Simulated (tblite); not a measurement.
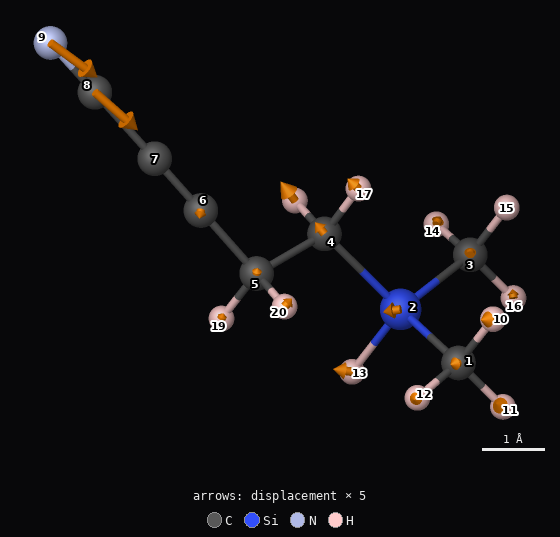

A relaxation of C₇H₁₁NSi. The starting structure is drawn; orange arrows show the displacements, magnified 5 times. The two geometries are superimposed by the best rigid fit.

A ball-and-stick model, seen from a free direction.

Computed with GFN2-xTB geometry optimisation, gas phase in tblite 0.8.0. 

Q: What did the optimiser do to the structure, and how much energy did it gain?

A: The largest move after the best rigid fit is that of the N atom, 0.21 Å. By element the largest moves are N 0.21 Å, C 0.20 Å, H 0.09 Å, Si 0.06 Å. Among the contacts that change: C–C 1.552 → 1.360 Å, C–Si 1.845 → 1.899 Å, C–C 1.464 → 1.439 Å, H–Si 1.500 → 1.475 Å. Bond angles that change, for instance: C–C–C 179.8° → 177.1°, Si–C–C 114.7° → 112.4°, Si–C–H 107.9° → 110.0°. The energy falls by 67.9 kJ/mol in 47 geometry steps. The run took 0.68 s on 1 thread of Arm Neoverse N1 (shared host).
